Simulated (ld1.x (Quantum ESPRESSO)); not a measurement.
# Sm: generating and testing a PAW potential

Aim: build the potential from the settings below, then test how well it stands in for the atom: other configurations, scattering, ghost states and the plane-wave cutoff that it needs.

The numbers are computed with ld1.x (Quantum ESPRESSO) 7.5 (LDA (PW92), scalar-relativistic, spin-unpolarised reference atom).

## (1) Starting point

The settings as typed:

- element: samarium (Sm, Z = 62)
- type: PAW
- frozen core: [Kr]
- valence charge: 26
- reference configuration: 4d10 4f6 5s2 5p6 5d0 6s1 6p1
- partial waves: 5s (bound): rcut 1.85, rcutus 2.55 bohr; 6s (bound): rcut 1.85, rcutus 2.55 bohr; 5p (bound): rcut 2.30, rcutus 2.55 bohr; 6p (bound): rcut 2.30, rcutus 2.55 bohr; 4d (bound): rcut 1.05, rcutus 1.15 bohr; 5d (bound, empty): rcut 1.05, rcutus 1.15 bohr; 4f (bound): rcut 0.80, rcutus 1.05 bohr; 4f channel at 3.55 Ry: rcut 0.80, rcutus 1.05 bohr
- local potential: all-electron potential smoothed inside 2.45 bohr (lloc = -2)
- core correction: Bessel-smoothed model core inside 0.80 bohr
- augmentation charge: BESSEL, radius 0.65 bohr

An earlier all-electron run gives the scale for the radii.

All-electron outer shells of the reference configuration (LDA (PW92), scalar-relativistic, ld1.x):

```csv
shell,level (eV),outermost node (bohr),outermost maximum (bohr)
4s,-332.48,0.30,0.54
4p,-248.20,0.30,0.56
4d,-129.96,0.28,0.59
5s,-44.72,0.69,1.27
5p,-24.64,0.74,1.43
6s,-4.47,1.69,3.53
4f,-3.96,–,0.61
5d,-2.83,0.84,2.14
6p,-1.84,2.04,4.82
```

## (2) Generation

File Sm.in:

```
 &input
   title='Sm', zed=62., rel=1, dft='PW', iswitch=3,
   config='[Xe] 4f6 5d0 6s1 6p1',
   nld=4, rlderiv=2.75, eminld=-12.0, emaxld=5.0, deld=0.04
 /
 &inputp
   pseudotype=3, lpaw=.true., tm=.true., lloc=-2, rcloc=2.45,
   nlcc=.true., new_core_ps=.true., rcore=0.80,
   which_augfun='BESSEL', rmatch_augfun=0.65,
   file_pseudopw='Sm.UPF', file_wfcaegen='ae.wfc', file_wfcncgen='nc.wfc', file_beta='beta', file_chi='chi', file_wfcusgen='us.wfc'
 /
8
5S  1  0   2.00   0.00  1.85  2.55  0.0
6S  2  0   1.00   0.00  1.85  2.55  0.0
5P  2  1   6.00   0.00  2.30  2.55  0.0
6P  3  1   1.00   0.00  2.30  2.55  0.0
4D  3  2  10.00   0.00  1.05  1.15  0.0
5D  4  2   0.00   0.00  1.05  1.15  0.0
4F  4  3   6.00   0.00  0.80  1.05  0.0
4F  4  3   0.00   3.55  0.80  1.05  0.0
 &test
   configts(1)='4d10 4f6 5s2 5p6 5d0 6s1 6p1'
 /
```

Run with:

```bash
ld1.x < Sm.in > Sm.out
```

What the program wrote to Sm.out (without the banner and most projector matrices):

```text
     Program LD1 v.7.5
     --------------------------- All-electron run ----------------------------

     Sm
     scalar relativistic calculation

     atomic number is 62.00
     dft =PW   lsd =0 sic =0 latt =0  beta=0.20 tr2=1.0E-14
     Exchange-correlation= PW
                           (   1   4   0   0   0   0   0)
     mesh =1259 r(mesh) =  99.27220 a.u. xmin = -7.00 dx = 0.01250
     1 Ry =  13.60569312 eV, c = 137.03599908

     n l     nl                  e(Ry)          e(Ha)          e(eV)
     1 0     1S 1( 2.00)     -3427.6980     -1713.8490    -46636.2074
     2 0     2S 1( 2.00)      -560.2761      -280.1380     -7622.9444
     2 1     2P 1( 6.00)      -500.0182      -250.0091     -6803.0940
     3 0     3S 1( 2.00)      -122.7868       -61.3934     -1670.5995
     3 1     3P 1( 6.00)      -103.9497       -51.9749     -1414.3084
     4 0     4S 1( 2.00)       -24.4365       -12.2183      -332.4755
     4 1     4P 1( 6.00)       -18.2424        -9.1212      -248.1999
     3 2     3D 1(10.00)       -78.3900       -39.1950     -1066.5498
     5 0     5S 1( 2.00)        -3.2872        -1.6436       -44.7245
     5 1     5P 1( 6.00)        -1.8109        -0.9054       -24.6379
     4 2     4D 1(10.00)        -9.5517        -4.7759      -129.9576
     4 3     4F 1( 6.00)        -0.2908        -0.1454        -3.9568
     5 2     5D 1( 0.00)        -0.2078        -0.1039        -2.8271
     6 0     6S 1( 1.00)        -0.3282        -0.1641        -4.4656
     6 1     6P 1( 1.00)        -0.1353        -0.0676        -1.8404

     final scf error:  2.0E-15 reached in  30 iterations

     Etot =  -20839.808033 Ry,  -10419.904016 Ha, -283540.032833 eV

     Ekin =   22272.613763 Ry,   11136.306881 Ha,  303034.347902 eV
     Encl =  -50742.582956 Ry,  -25371.291478 Ha, -690388.011964 eV
     Eh   =    8086.104271 Ry,    4043.052135 Ha,  110017.053272 eV
     Exc  =    -455.943110 Ry,    -227.971555 Ha,   -6203.422042 eV

     normalization and overlap integrals

     s(1S/1S) =  1.000000  <r> =   0.0228  <r2> =    0.0007  r(max) =   0.0144
     s(2S/2S) =  1.000000  <r> =   0.0971  <r2> =    0.0111  r(max) =   0.0819
     s(2P/2P) =  1.000000  <r> =   0.0855  <r2> =    0.0089  r(max) =   0.0662
     s(3S/3S) =  1.000000  <r> =   0.2552  <r2> =    0.0744  r(max) =   0.2341
     s(3P/3P) =  1.000000  <r> =   0.2535  <r2> =    0.0745  r(max) =   0.2283
     s(4S/4S) =  1.000000  <r> =   0.5795  <r2> =    0.3791  r(max) =   0.5408
     s(4P/4P) =  1.000000  <r> =   0.6136  <r2> =    0.4284  r(max) =   0.5615
     s(3D/3D) =  1.000000  <r> =   0.2311  <r2> =    0.0628  r(max) =   0.1869
     s(5S/5S) =  1.000000  <r> =   1.4081  <r2> =    2.2331  r(max) =   1.2654
     s(5P/5P) =  1.000000  <r> =   1.6594  <r2> =    3.1350  r(max) =   1.4339
     s(4D/4D) =  1.000000  <r> =   0.6711  <r2> =    0.5230  r(max) =   0.5903
     s(4F/4F) =  1.000000  <r> =   1.0110  <r2> =    1.4289  r(max) =   0.6129
     s(5D/5D) =  1.000000  <r> =   3.0846  <r2> =   11.7543  r(max) =   2.1391
     s(6S/6S) =  1.000000  <r> =   4.1569  <r2> =   19.6267  r(max) =   3.5267
     s(6P/6P) =  1.000000  <r> =   5.7443  <r2> =   37.7117  r(max) =   4.8204

     ------------------------ End of All-electron run ------------------------

     --------------------- Generating PAW atomic setup --------------------

      Generating local potential from pseudized AE potential:
      Matching radius rcloc =   2.4500
      Enforcing V''(0)=0 (lloc=-2)

      Local pseudo, rcloc= 2.454 Estimated cut-off energy=     5.29 Ry

      Computing core charge for nlcc:

       r > 0.81 : true rho core
      Core charge pseudized with two Bessel functions
      Integrated core pseudo-charge :  13.25
      Wfc-us  5S rcutus= 2.580  Estimated cut-off energy=     8.56 Ry
      Wfc-us  6S rcutus= 2.580  Estimated cut-off energy=    17.47 Ry
      Wfc-us  5P rcutus= 2.580  Estimated cut-off energy=    12.78 Ry
      Wfc-us  6P rcutus= 2.580  Estimated cut-off energy=    23.55 Ry
      Wfc-us  4D rcutus= 1.159  Estimated cut-off energy=    91.53 Ry
      Wfc-us  5D rcutus= 1.159  Estimated cut-off energy=    72.87 Ry
      Wfc-us  4F rcutus= 1.049  Estimated cut-off energy=   141.99 Ry
      Wfc-us  4F rcutus= 1.049  Estimated cut-off energy=   194.18 Ry

     Required augmentation: BESSEL   radius:    0.650000
     Suggested rho cutoff for augmentation: 363.25 Ry

     Estimated PAW energy =-1029.157869 Ryd

     The PAW screened D coefficients
    -0.76227     0.57196     0.00000     0.00000     0.00000     0.00000
     0.00000     0.00000
     0.57196     0.12921     0.00000     0.00000     0.00000     0.00000
     0.00000     0.00000
     0.00000     0.00000    -1.07897    -0.16645     0.00000     0.00000
     0.00000     0.00000
     0.00000     0.00000    -0.16645    -0.18739     0.00000     0.00000
     0.00000     0.00000
     0.00000     0.00000     0.00000     0.00000   -17.06355    -0.80495
     0.00000     0.00000
     0.00000     0.00000     0.00000     0.00000    -0.80495    -0.32251
     0.00000     0.00000
     0.00000     0.00000     0.00000     0.00000     0.00000     0.00000
   -10.59232    -5.17254
     0.00000     0.00000     0.00000     0.00000     0.00000     0.00000
    -5.17254    -4.08107

     The PAW descreened D coefficients (US)
    -3.06756    -8.10241     0.00000     0.00000     0.00000     0.00000
     0.00000     0.00000
    -8.10241    -6.75503     0.00000     0.00000     0.00000     0.00000
     0.00000     0.00000
     0.00000     0.00000     1.36676    -3.60561     0.00000     0.00000
     0.00000     0.00000
     0.00000     0.00000    -3.60561    -2.66780     0.00000     0.00000
     0.00000     0.00000
     0.00000     0.00000     0.00000     0.00000    -9.76319     0.80476
     0.00000     0.00000
     0.00000     0.00000     0.00000     0.00000     0.80476    -0.05656
     0.00000     0.00000
     0.00000     0.00000     0.00000     0.00000     0.00000     0.00000
    -6.69223    -2.42366
     0.00000     0.00000     0.00000     0.00000     0.00000     0.00000
    -2.42366    -2.03437

     ------------------- End of pseudopotential generation -------------------

     [... the all-electron block is printed once more ...]


     Computing logarithmic derivative in   2.76388

       Warning: n=3, l=2 expected 0 nodes, found 1
       Setting wfc to zero for this iteration
       (This warning will only be printed once per wavefunction)

     Computing logarithmic derivative in   2.76388
     Computing the partial wave expansion
     R is outside the sphere for l=    0 j= 0.00
     R is outside the sphere for l=    0 j= 0.00
     R is outside the sphere for l=    1 j= 0.00
     R is outside the sphere for l=    1 j= 0.00
     R is outside the sphere for l=    2 j= 0.00
     R is outside the sphere for l=    2 j= 0.00
     R is outside the sphere for l=    3 j= 0.00
     R is outside the sphere for l=    3 j= 0.00

     ---------------------- Testing the pseudopotential ----------------------

     Sm
     scalar relativistic calculation

     atomic number is 62.00   valence charge is 26.00
     dft = SLA  PW   NOGX NOGC   lsd =0 sic =0 latt =0  beta=0.20 tr2=1.0E-14
     mesh =1259 r(mesh) =  99.27220 xmin = -7.00 dx = 0.01250

     n l     nl             e AE (Ry)        e PS (Ry)    De AE-PS (Ry)
     3 2     4D   1(10.00)       -9.55171       -9.55180        0.00010
     4 3     4F   1( 6.00)       -0.29082       -0.29090        0.00007
     1 0     5S   1( 2.00)       -3.28719       -3.28723        0.00004
     2 1     5P   1( 6.00)       -1.81086       -1.81090        0.00004
     4 2     5D   1( 0.00)       -0.20779       -0.20781        0.00002
     2 0     6S   1( 1.00)       -0.32821       -0.32821       -0.00000
     3 1     6P   1( 1.00)       -0.13527       -0.13527        0.00000

     eps = 4.3E-15  iter = 13

     Etot =  -20839.808033 Ry,  -10419.904016 Ha, -283540.032833 eV
     Etotps = -1029.157792 Ry,    -514.578896 Ha,  -14002.405090 eV

     Ekin =     944.504699 Ry,     472.252349 Ha,   12850.641084 eV
     Encl =   -2055.596426 Ry,   -1027.798213 Ha,  -27967.814154 eV
     Ehrt =     537.876870 Ry,     268.938435 Ha,    7318.187628 eV
     Ecxc =    -455.942934 Ry,    -227.971467 Ha,   -6203.419648 eV
     (Ecc =     -40.090422 Ry,     -20.045211 Ha,    -545.457976 eV)

     ---------------------- End of pseudopotential test ----------------------
```

Wall time 4.6 s (1 thread of Intel Xeon Platinum 8259CL at 2.50GHz, shared host). (Generation and the later configuration tests together.)

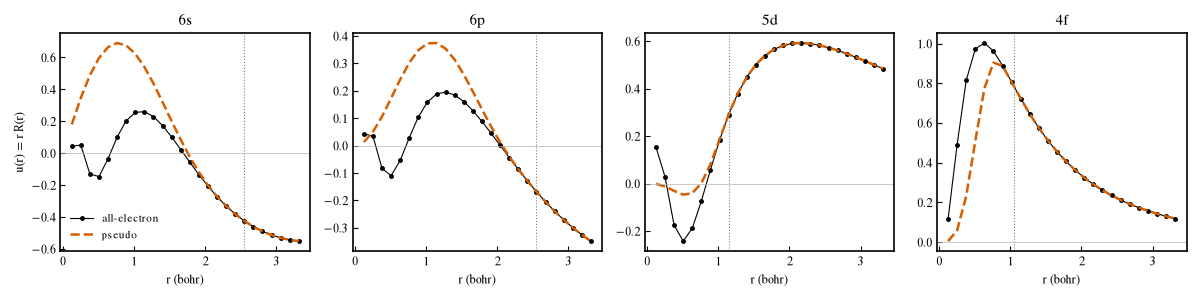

All-electron and pseudo partial waves (6s, 6p, 5d, 4f), with the matching radii dotted. The curves join 26 sampled radii, too few to resolve the innermost nodes.

(Continued in part 2 of 2.)
